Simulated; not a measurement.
# MoSi2N4/MoSi2N4 (MoSi2N4 type bilayer): band gap by G0W0 on PBE, part 2 of 3

Wanted: the gap of MoSi2N4/MoSi2N4 (MoSi2N4 type bilayer) with a many-body correction, and the time that it takes.

PBE, then G0W0 on it, plane waves, PAW. Known limits of the many-body steps: finite bands, screening cutoff and k mesh; no spin-orbit coupling in G0W0; screening cutoff under 40 eV in some runs.

So far: Starting point; Relaxing the structure.

## 3. Bands along the symmetry lines

Levels along a band path and on the mesh show where this functional puts the band edges.

This step: DFT, PBE, plane waves, PAW; PAW set soft_1.

The cell differs from the one that the last finished run ended in (c 61.400 → 57.900 Å).

The input, input.yaml:

```yaml
crystal:
  lattice:
    - [2.8930289679, 0.0, 0.0]
    - [-1.4465144839, 2.5054365801, 0.0]
    - [0.0, 0.0, 57.9]
  atoms:
    - { symbol: Mo, position: [0.0, 0.0, 0.4107182548] }
    - { symbol: "N", position: [0.3333333333, 0.6666666667, 0.4321850599] }
    - { symbol: "N", position: [0.3333333333, 0.6666666667, 0.3892432908] }
    - { symbol: Si, position: [0.3333333333, 0.6666666667, 0.4622225449] }
    - { symbol: Si, position: [0.3333333333, 0.6666666667, 0.3591929791] }
    - { symbol: "N", position: [0.6666666667, 0.3333333333, 0.4710100508] }
    - { symbol: "N", position: [0.6666666667, 0.3333333333, 0.3503666239] }
    - { symbol: Mo, position: [0.3333333333, 0.6666666667, 0.5892817452] }
    - { symbol: "N", position: [0.0, 0.0, 0.6107567092] }
    - { symbol: "N", position: [0.0, 0.0, 0.5678149401] }
    - { symbol: Si, position: [0.0, 0.0, 0.6408070209] }
    - { symbol: Si, position: [0.0, 0.0, 0.5377774551] }
    - { symbol: "N", position: [0.6666666667, 0.3333333333, 0.6496333761] }
    - { symbol: "N", position: [0.6666666667, 0.3333333333, 0.5289899492] }
  periodic: [true, true, false]
kpoints:
  mp_grid: { grid: [9, 9, 1] }
  band_path:
    path:
      - [0, 0, 0]
      - [0.5, 0, 0]
      - [0.3333333333333, 0.3333333333333, 0]
      - [0, 0, 0]
    npoints: 10
hamiltonian:
  xc: pbe
  pseudopotentials: { kind: paw, paw: { folder: soft_1 } }
scf:
  occupations: { method: fermi_dirac, width: 0.02 }
  n_extra_bands: 8
output:
  eigenvalues: true
  forces: true
  stress: true
  write_density: true
  write_potential: true
  elf: true
  volumetric_format: npy
```

The run is started by

```console
$ dft run input.yaml --threads 8 --pin off --max-ram 17510MiB --backend cpu --events-out ev --progress --plain --runs-dir out
```

Numbers of over 12 decimals in the logs are rounded to 6 here.

What it wrote:

```text
[...]
Crystal: 14 atoms, lattice volume = 419.677 Å³
Basis set: ecut = 420 eV, 8173 PW (Γ), exchange–correlation on 40×40×800 points (8 copies of the dense FFT grid, shifted against one another)
Bands: 50, of which v1, the nominal top of the filled ones, is band 42 counted from 1 (41 counted from 0)
Symmetry: 12 space group operations
[...]
k-points: 12 of 81
[...]
SCF iter   1: F=—  HF=-15559.695575 eV  |F-HF|=—  |Δ(HF+E_count)|=         —  Δρ=1.21e-1  dr2=7.32e1  ethr=3.10e-3  ⟨swp⟩=14.2  Hψ=4669  notcnv=0
[...]
SCF iter  13: F=-15540.183443 eV  HF=-15540.183443 eV  |F-HF|=2.87e-8  |Δ(HF+E_count)|=   3.77e-8  Δρ=3.20e-6  dr2=4.27e-8  ethr=1.19e-10  ⟨swp⟩=31.9  Hψ=8505  notcnv=0
SCF 1 converged in 13 iterations: F = -15540.183443 eV  dr2 = 4.27e-8
[...]
NSCF: frozen V_eff on 31 k-points
WARN: The output density's exchange-correlation potential varies sharply where the density is thin. Do not read a vacuum level from v_tot or v_xc, or from such a field of the output density. On a cell that repeats whose density bears no net charge and no dipole along the vacuum's axis use v_es (v_loc + v_h of the components); under efield.dipole_correction with no amplitude use v_es + v_field, which holds any externa [...]
SCF converged after 13 iterations
Free energy (F): -15540.183443 eV
[...]
Internal energy: -15540.183443 eV  (E = F + TS)
E sigma→0 (E₀):  -15540.183443 eV
Fermi energy:    -4.483666 eV
[...]
--- Forces (eV/Å), atoms counted from 1 ---
  atom   1  Mo     0.00000000    -0.00000000    -0.01308354
  atom   2  N      0.00000000    -0.00000000     0.01107706
  atom   3  N      0.00000000    -0.00000000    -0.01831858
  atom   4  Si     0.00000000    -0.00000000     0.04529207
  atom   5  Si     0.00000000     0.00000000    -0.12978776
  atom   6  N     -0.00000000     0.00000000     0.02551685
  atom   7  N      0.00000000     0.00000000    -0.06780356
  atom   8  Mo    -0.00000000     0.00000000     0.01308354
  atom   9  N     -0.00000000     0.00000000     0.01831858
  atom  10  N     -0.00000000     0.00000000    -0.01107706
  atom  11  Si    -0.00000000     0.00000000     0.12978776
  atom  12  Si    -0.00000000     0.00000000    -0.04529207
  atom  13  N     -0.00000000    -0.00000000     0.06780356
  atom  14  N      0.00000000    -0.00000000    -0.02551685
  max |Σ_I F_I| component: 4.16e-17 eV/Å
--- 2D stress c σ (N/m, compression-positive) ---
        8.892815       0.000000       0.000000
        0.000000       8.892815       0.000000
        0.000000       0.000000       0.000000
  P = ½ c Tr σ = 8.8928 N/m
--- Band table (eV; the first three rows and the last of 12) ---
  k-point 0: bands = [... 38 lower, -7.8437, -7.5412, -5.4083, -5.3447, -2.5612, -2.5612, -2.5611, -2.5611, ... 4 higher]
  k-point 1: bands = [... 38 lower, -7.5778, -7.4159, -5.6444, -5.6164, -2.7568, -2.6972, -2.6024, -2.6021, ... 4 higher]
  k-point 2: bands = [... 38 lower, -7.7141, -7.5256, -6.3475, -6.3391, -2.6696, -2.6535, -2.6530, -2.6069, ... 4 higher]
  k-point 11: bands = [... 38 lower, -7.6647, -7.4881, -5.7112, -5.6869, -3.5957, -3.5957, -1.2826, -1.2826, ... 4 higher]
```

The job ended after 7.2 s (8 threads of Arm Neoverse V2, shared host; peak memory 1.4 GiB; 52 s of CPU time).

The column dr2 measures how far the density is from self-consistency, as an energy; F and HF (Harris–Foulkes) agree once it is small.

Numbers from this step:

```
filled bands                    : 42
gap                             : 1.749 eV
valence top at                  : Γ
conduction bottom at            : K
least direct gap                : 2.091 eV
cell height                     : 57.9 Å
thickness between outer atoms   : 17.33 Å
ionisation potential (top face) : 5.344 eV
electron affinity (top face)    : 3.595 eV
```

Over mesh and path the gap is 1.749 eV, from k = Γ to k = (0.333, 0.333, 0.000). The least direct gap found is 2.091 eV, at k = (0.333, 0.333, 0.000). The program's warnings for this run: xc potential rough in thin density.

The electronic bands at the labelled points (eV, zero at the top of the highest nominally filled band):

| point | band 39 | band 40 | band 41 | band 42 | band 43 | band 44 | band 45 | band 46 |
| --- | --- | --- | --- | --- | --- | --- | --- | --- |
| Γ | -2.50 | -2.20 | -0.06 | 0.00 | 2.78 | 2.78 | 2.78 | 2.78 |
| M | -2.00 | -1.84 | -1.07 | -1.04 | 2.37 | 2.41 | 2.86 | 2.87 |
| K | -2.32 | -2.14 | -0.37 | -0.34 | 1.75 | 1.75 | 4.06 | 4.06 |
| Γ | -2.50 | -2.20 | -0.06 | 0.00 | 2.78 | 2.78 | 2.78 | 2.78 |

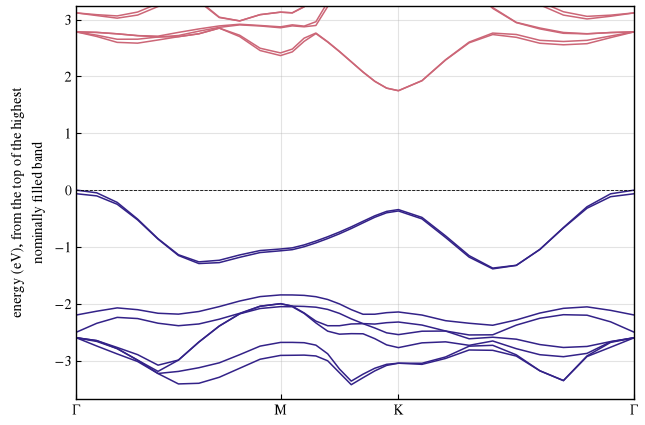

Electronic bands along the path; lines of filled and empty bands in two colours.

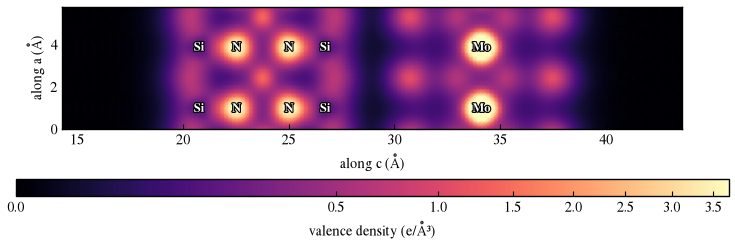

Valence density in the ca plane at fractional y = 0.667, with atoms of N and Si and Mo within 0.2 Å of it. It is the smooth field of the valence electrons, not physical close to the nuclei. The colour scale is stretched toward low values. The far vacuum is left out of the map.

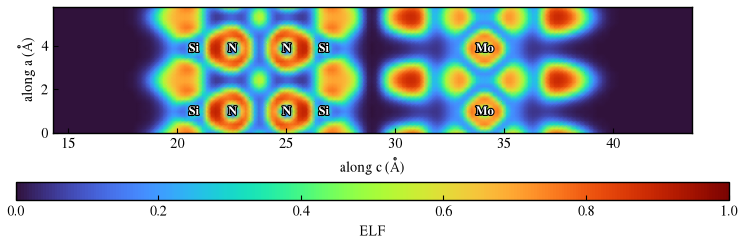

ELF in the ca plane at fractional y = 0.667, with atoms of N and Si and Mo within 0.2 Å of it. It is the smooth field of the valence electrons, not physical close to the nuclei. The far vacuum is left out of the map.

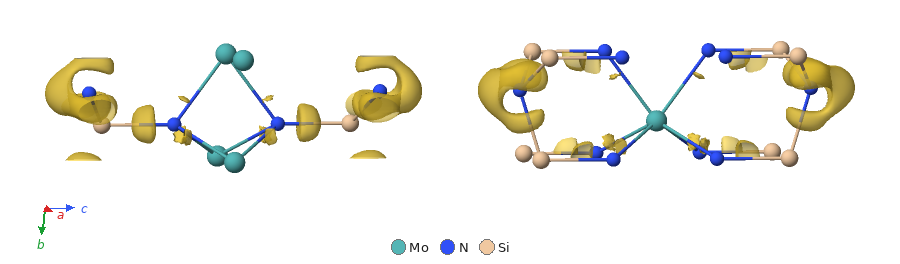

Surface of ELF = 0.83. Bonds to atoms that aren't drawn are left out.

## 4. One-shot GW

G0W0 replaces the xc potential by a self-energy built once from the orbitals of the start. Levels are corrected in the window of bands that the input names, at points of the mesh.

This step: G0W0 on PBE, plane waves, PAW; PAW set soft_1.

input.yaml, as its differences from that of step 3:

```diff
@@ -22,10 +22,3 @@
 kpoints:
-  mp_grid: { grid: [9, 9, 1] }
-  band_path:
-    path:
-      - [0, 0, 0]
-      - [0.5, 0, 0]
-      - [0.3333333333333, 0.3333333333333, 0]
-      - [0, 0, 0]
-    npoints: 10
+  mp_grid: { grid: [6, 6, 1] }
 hamiltonian:
@@ -34,11 +27,9 @@
 scf:
-  occupations: { method: fermi_dirac, width: 0.02 }
-  n_extra_bands: 8
-output:
-  eigenvalues: true
-  forces: true
-  stress: true
-  write_density: true
-  write_potential: true
-  elf: true
-  volumetric_format: npy
+  occupations: { method: fixed }
+  convergence: { dr2_threshold: 1.0e-10 }
+gw:
+  n_empty_bands: 388
+  ecut_chi: 55.0
+  qp_bands: [v4, c4]
+  qp_kpoints: band_edges
+  screening: { model: contour_deformation }
```

What it wrote:

```text
[...]
Crystal: 14 atoms, lattice volume = 419.677 Å³
Basis set: ecut = 420 eV, 8173 PW (Γ)
Bands: 56, of which v1, the nominal top of the filled ones, is band 42 counted from 1 (41 counted from 0)
Symmetry: 12 space group operations
[...]
k-points: 7 of 36
[...]
SCF iter   1: F=—  HF=-15559.686668 eV  |F-HF|=—  |Δ(HF+E_count)|=         —  Δρ=1.21e-1  dr2=7.32e1  ethr=3.10e-3  ⟨swp⟩=7.3  Hψ=2258  notcnv=0  defer=80
[...]
SCF iter  17: F=-15540.179779 eV  HF=-15540.179779 eV  |F-HF|=8.19e-10  |Δ(HF+E_count)|=  6.31e-10  Δρ=5.42e-8  dr2=3.12e-11  ethr=1.00e-12  ⟨swp⟩=3.0  Hψ=1028  notcnv=0
SCF 1 converged in 17 iterations: F = -15540.179779 eV  dr2 = 3.12e-11
[...]
G₀W₀ screening: q 1/7
[... further progress lines ...]
SCF converged after 17 iterations
Free energy (F): -15540.179779 eV
[...]
Internal energy: -15540.179779 eV  (E = F + TS)
E sigma→0 (E₀):  -15540.179779 eV
Fermi energy:    -5.346910 eV
[...]
--- Band table (eV; the first three rows and the last of 7) ---
  k-point 0: bands = [... 38 lower, -7.8447, -7.5421, -5.4105, -5.3469, -2.5621, -2.5621, -2.5620, -2.5620, ... 10 higher]
  k-point 1: bands = [... 38 lower, -7.6308, -7.4711, -5.9814, -5.9709, -2.7470, -2.6764, -2.6381, -2.6376, ... 10 higher]
  k-point 2: bands = [... 38 lower, -7.6475, -7.4258, -6.6404, -6.6015, -2.5333, -2.5327, -2.5039, -2.4742, ... 10 higher]
  k-point 6: bands = [... 38 lower, -7.6648, -7.4882, -5.7115, -5.6872, -3.5984, -3.5984, -1.2827, -1.2827, ... 10 higher]
  ° read free of the cell's end (the report's vacuum.weakly_bound_levels)
--- G₀W₀: contour deformation, 6 samples at zero and on the imaginary axis and 2 off it, 36 q-points, 388 empty bands' worth ---
  eigenvalues of the whole cell's RPA ε∞ on this k-mesh (on a slab, of 1 + 4πα/V) = 1.2646, 3.8046, 3.8046; static W/v taken at q = 0 is 0.357240
  bands read: the sum over 430 bands ends inside a degenerate multiplet in 1 slot, whose members it reads at an even weight; the widest, k=6: bands 430 to 431 (counted from 1) at 1/2 each
  gw.qp_kpoints: band_edges: 6 of 7 stored k-points solved, in 1 pass; an edge of the gap read off the rows below is read off those points alone
    valence top: of the k-points left out ik 4 came nearest to being solved in a further pass, in band 42 (counted from 1, as in the quasiparticle table): it holds the edge there only if its correction is more favourable than any solved in that band by at least 1.281 eV; those differ by 0.253 eV
    conduction bottom: of the k-points left out ik 4 came nearest to being solved in a further pass, in band 43 (counted from 1, as in the quasiparticle table): it holds the edge there only if its correction is more favourable than any solved in that band by at least 0.682 eV; those differ by 0.343 eV
    ik  band        ε_KS         Σx   Σc(E_QP)       V_xc       Z   E_QP_lin       E_QP  E_QP is
     0    39     -7.8447   -21.0780     3.6783   -17.2037  0.7593    -8.0414    -8.0406  root
     0    40     -7.5421   -21.4263     3.6856   -17.5979  0.7622    -7.6853    -7.6849  root
     0    41     -5.4105   -20.9631     1.3970   -19.8711  0.7611    -5.1066    -5.1055  root
     0    42     -5.3469   -21.1037     1.4409   -19.9841  0.7615    -5.0269    -5.0256  root
     0    43     -2.5621   -15.2345    -3.8088   -20.2133  0.7529    -1.3561    -1.3921  root
     0    44     -2.5621   -15.2345    -3.8088   -20.2133  0.7529    -1.3561    -1.3921  root
     0    45     -2.5620   -15.2346    -3.8084   -20.2130  0.7529    -1.3560    -1.3920  root
     0    46     -2.5620   -15.2346    -3.8084   -20.2130  0.7529    -1.3560    -1.3920  root
     1    39     -7.6308   -21.5561     3.6716   -17.8260  0.7578    -7.6895    -7.6894  root
     1    40     -7.4711   -21.6631     3.6834   -17.9071  0.7601    -7.5437    -7.5436  root
     1    41     -5.9814   -20.9203     1.6982   -19.4709  0.7560    -5.7335    -5.7326  root
     1    42     -5.9709   -20.9221     1.7036   -19.4677  0.7563    -5.7227    -5.7217  root
     1    43     -2.7470   -14.6130    -3.7911   -19.4760  0.7627    -1.6480    -1.6751  root
     1    44     -2.6764   -14.8673    -3.7870   -19.7583  0.7600    -1.5421    -1.5725  root
     1    45     -2.6381   -15.4763    -3.8894   -20.5294  0.7535    -1.4394    -1.4744  root
     1    46     -2.6376   -15.4774    -3.8895   -20.5307  0.7534    -1.4388    -1.4738  root
     2    39     -7.6475   -21.1813     3.6802   -17.2816  0.7576    -7.8680    -7.8671  root
     2    40     -7.4258   -21.4433     3.6630   -17.5994  0.7603    -7.6073    -7.6067  root
     2    41     -6.6404   -20.2682     1.8645   -18.5295  0.7541    -6.5149    -6.5147  root
     2    42     -6.6015   -20.3862     1.9218   -18.5908  0.7548    -6.4754    -6.4751  root
     2    43     -2.5333   -16.3003    -4.3393   -21.8199  0.7498    -1.3143    -1.3530  root
     2    44     -2.5327   -16.3025    -4.3394   -21.8224  0.7498    -1.3135    -1.3521  root
     2    45     -2.5039   -14.4850    -4.0781   -19.6442  0.7596    -1.3919    -1.4228  root
     2    46     -2.4742   -14.5673    -4.0702   -19.7305  0.7585    -1.3489    -1.3812  root
     3    39     -7.3435   -21.7517     3.4449   -18.4755  0.7511    -7.1753    -7.1747  root
     3    40     -7.1883   -21.5890     3.7310   -17.6414  0.7620    -7.4058    -7.4050  root
     3    41     -6.4132   -20.0742     1.7936   -18.3876  0.7618    -6.3063    -6.3061  root
     3    42     -6.3813   -20.1875     1.8535   -18.4427  0.7620    -6.2729    -6.2726  root
     3    43     -2.9786    -8.5397    -4.1739   -13.5507  0.7998    -2.1285    -2.1415  root
     3    44     -2.9318    -8.6887    -4.1857   -13.7374  0.7986    -2.0546    -2.0689  root
     3    45     -2.4893    -9.4119    -4.2391   -14.5983  0.7892    -1.5220    -1.5421  root
     3    46     -2.4732    -9.8254    -4.2595   -15.0520  0.7871    -1.4848    -1.5061  root
     5    39     -7.5918   -21.4246     3.7388   -17.4441  0.7568    -7.8347    -7.8336  root
     5    40     -7.4200   -21.6072     3.7334   -17.6554  0.7598    -7.6394    -7.6385  root
     5    41     -6.3313   -20.8472     1.7393   -19.3509  0.7567    -6.0892    -6.0883  root
     5    42     -6.3001   -20.9502     1.7974   -19.3965  0.7571    -6.0573    -6.0564  root
     5    43     -2.7954   -16.8650    -3.8415   -21.8492  0.7504    -1.6185    -1.6526  root
     5    44     -2.7862   -16.9205    -3.8415   -21.9093  0.7499    -1.6042    -1.6388  root
     5    45     -1.6578   -16.4461    -4.9041   -22.5303  0.7351    -0.4272    -0.4779  root
     5    46     -1.6490   -16.3835    -4.8973   -22.4599  0.7352    -0.4190    -0.4699  root
     6    39     -7.6648   -21.0144     3.4995   -17.1524  0.7577    -8.0302    -8.0273  root
     6    40     -7.4882   -21.1669     3.4501   -17.4174  0.7618    -7.7893    -7.7876  root
     6    41     -5.7115   -20.8790     1.2629   -19.9756  0.7617    -5.3537    -5.3521  root
     6    42     -5.6872   -20.9591     1.3143   -20.0069  0.7619    -5.3268    -5.3252  root
     6    43     -3.5984   -17.2278    -3.2407   -21.5650  0.7565    -2.4766    -2.5019  root
     6    44     -3.5984   -17.2278    -3.2407   -21.5650  0.7565    -2.4766    -2.5019  root
     6    45     -1.2827   -16.0423    -5.0450   -22.2315  0.7320    -0.0857    -0.1386  root
     6    46     -1.2827   -16.0423    -5.0450   -22.2315  0.7320    -0.0857    -0.1386  root
```

The job ended after 2 min (8 threads; peak memory 4.9 GiB; 15 min of CPU time).

Numbers from this step:

- bands summed: 430
- plane waves in the screening matrix: 389
- q-points in the mesh: 36
- G0W0 gap over the corrected points: 2.524 eV
- k of the valence top: 0, 0, 0
- k of the conduction bottom: 0.3333, 0.3333, 0
- starting gap on the mesh: 1.749 eV
- Z at the valence top: 0.7615
- Z at the conduction bottom: 0.7565
- least direct G0W0 gap over the corrected points: 2.823 eV

Over 6 of 7 irreducible mesh points the G0W0 gap is 2.524 eV, from k = Γ to k = (0.333, 0.333, 0.000). The PBE gap of this run on the mesh is 1.749 eV. The two states that bound the G0W0 gap lie that far apart at the start, so the correction of the gap is 2.524 − 1.749 = +0.775 eV. The start of this run differs from the step before in mesh (9×9×1 and 6×6×1).

Labels follow the order of the start: v1 is the top filled band, c1 the lowest empty one; levels that stay degenerate share a row, the window can cut a multiplet, doubted levels are not marked in this list, bands outside the window were not corrected, and the list may be a part of the corrected levels. The levels before and after the correction (eV, zero at the valence-band top of each column):

|  | conduction bottom | valence top |
| --- | --- | --- |
| Kohn-Sham | 1.75 | 0.00 |
| G0W0 | 2.52 | 0.00 |

|  | level | occupation | energy (eV) |
| --- | --- | --- | --- |
| Kohn-Sham | Γ v3 | 2 | -2.195 |
| Kohn-Sham | Γ v2 | 2 | -0.064 |
| Kohn-Sham | Γ v1 | 2 | 0.000 |
| Kohn-Sham | Γ c1-c3 | 0 | 2.785 |
| Kohn-Sham | (0.333 0.333 0) v3 | 2 | -2.141 |
| Kohn-Sham | (0.333 0.333 0) v2 | 2 | -0.365 |
| Kohn-Sham | (0.333 0.333 0) v1 | 2 | -0.340 |
| Kohn-Sham | (0.333 0.333 0) c1-c2 | 0 | 1.749 |
| Kohn-Sham | (0.333 0.333 0) c3 | 0 | 4.064 |
| G0W0 | Γ v3 | 2 | -2.659 |
| G0W0 | Γ v2 | 2 | -0.080 |
| G0W0 | Γ v1 | 2 | 0.000 |
| G0W0 | Γ c1-c3 | 0 | 3.634 |
| G0W0 | (0.333 0.333 0) v3 | 2 | -2.762 |
| G0W0 | (0.333 0.333 0) v2 | 2 | -0.326 |
| G0W0 | (0.333 0.333 0) v1 | 2 | -0.300 |
| G0W0 | (0.333 0.333 0) c1-c2 | 0 | 2.524 |
| G0W0 | (0.333 0.333 0) c3 | 0 | 4.887 |

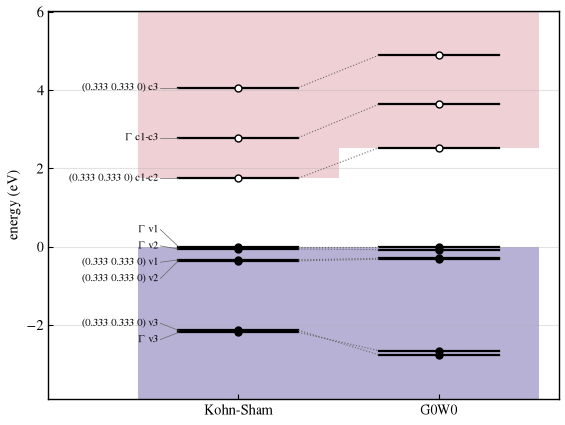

Levels before and after the correction. Shaded: valence and conduction bands. Filled marks are occupied levels, open marks empty ones.

The parts of the quasiparticle energy for the two states that bound the G0W0 gap, in eV on the run's own scale (QP = start + Σx + Σc − Vxc, with Σc at the quasiparticle energy):

| edge | k | band | start | Σx | Σc | Vxc | Z | QP |
| --- | --- | --- | --- | --- | --- | --- | --- | --- |
| valence top | Γ | 42 | −5.347 | −21.104 | 1.441 | −19.984 | 0.761 | −5.026 |
| conduction bottom | (0.333, 0.333, 0.000) | 43 | −3.598 | −17.228 | −3.241 | −21.565 | 0.756 | −2.502 |

(Part 2 of 3 ends here.)

[Paths, hosts, dates, memory and timing lines, banners, echoed tables and standing remarks are left out of the program output.]

[Logs are printed without paths, hosts, clocks, repeated set-up lines and the standing remarks that a program may print on its own settings, such as how far it seeks lower states.]

[Runs of the session that timed out or met a known fault of the program may be left out.]

[Cells called generated may have been cut or substituted from an entry of the Crystallography Open Database or the Materials Project.]

[Hosts, paths, dates, database ids (printed as entryN), source tags and the programs' standing remarks are cut or masked in the printed files.]
